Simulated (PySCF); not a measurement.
**C₅H₁₂B₂O₂ (SMILES COBOBC1CCC1): density, localisation and related maps**

The calculation's input:

```
{"job": {"kind": "nmr", "xc": "PBE0", "basis": "pcSseg-1"}, "charge": 0, "multiplicity": 1}
C      2.555816     1.963617     0.529691
O      2.964932     0.975476     1.448087
B      2.141650     0.024004     1.940531
O      0.859754    -0.063516     1.627306
B     -0.325838    -0.124621     1.083525
C     -0.553435    -0.895726    -0.299464
C     -1.888971    -1.660753    -0.455420
C     -2.373698    -0.620548    -1.473865
C     -0.986604     0.033856    -1.465396
H      3.345102     2.077795    -0.215895
H      2.421595     2.913059     1.055166
H      1.619688     1.696011     0.032592
H      2.631981    -0.730575     2.695733
H     -1.228198     0.419448     1.621028
H      0.314778    -1.506201    -0.558565
H     -2.486587    -1.734033     0.451038
H     -1.768802    -2.657373    -0.875986
H     -3.155454     0.029242    -1.086219
H     -2.695213    -1.019071    -2.434788
H     -0.981765     1.099624    -1.239447
H     -0.419652    -0.130219    -2.380122
```

Command:

```sh
OMP_NUM_THREADS=1 python probes_run.py task.json out
```

Geometry: GFN2-xTB.

Theory: PBE0/pcSseg-1, SCF density, gas phase, non-relativistic (PySCF).

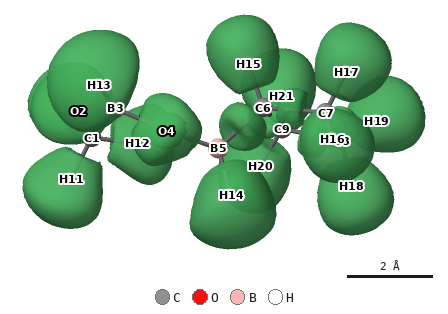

Figure 1. Isosurface of the electron localisation function at 0.75 (green), seen from one side. Core shells and regions of very low density are left out.

Question: What do the ELF domains correspond to?

Answer: The ELF exceeds this value in one region between bonded B–C atoms (shared pairs), four regions between bonded C–C atoms (shared pairs), twelve regions around hydrogen nuclei and two regions on O in which the atom's valence shell and bonds are merged.


B–O (1.31 Å): the ELF peaks at about 0.90 between the atoms: a short, strongly polar bond. C–O (1.41 Å): the ELF peaks at about 0.90 between the atoms, as expected for a shared but strongly polarised pair.

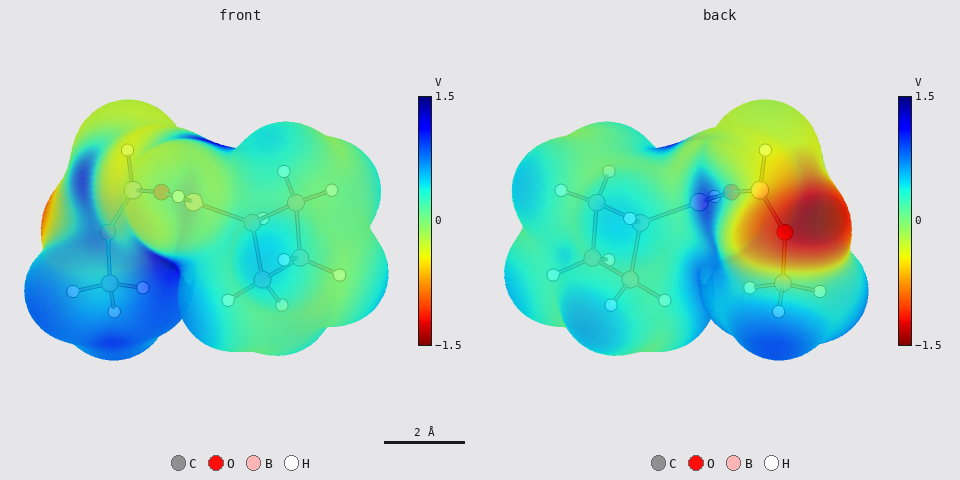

Figure 2. The molecular electrostatic potential painted on the density surface at 0.002 e/bohr³, seen from the front and from behind; red is negative and blue positive.

Question: Describe the electrostatic potential map.

Answer: The most negative region (about −1.4 V) lies over O2, the most positive (about +1.2 V) over B5. O2 is a likely acceptor of a hydrogen bond.

Question: What dipole moment does the calculation give?

Answer: Its dipole moment is 1.77 D.

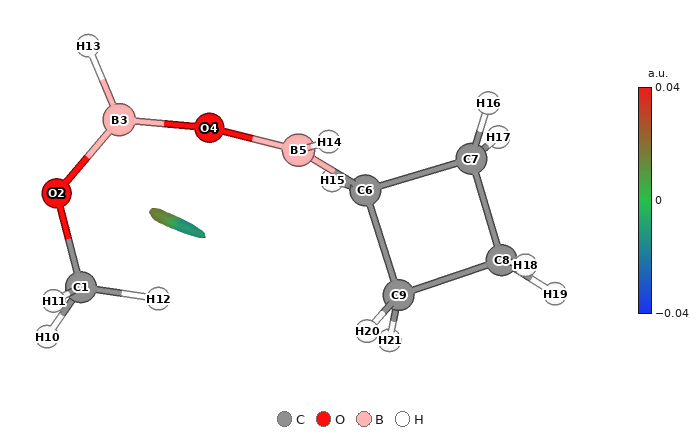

Figure 3. Non-covalent interaction (NCI) plot: the surface where the reduced density gradient is 0.5, for densities under 0.05 a.u., coloured by sign(λ₂)ρ; seen across its widest extent.

Question: Which non-covalent interactions does the plot reveal?

Answer: Between H12 and C1 on one side and O4 and B3 on the other: a weak contact, attractive (blue-green) on one side and crowded (olive to red) on the other.

Timing: the PBE0/pcSseg-1 NMR shielding run behind this (21 atoms in its input) took 2.4 min of wall time on one thread of Intel Xeon at 2.5 GHz, with a peak memory of 0.96 GiB. The host was shared, so the time is rough.
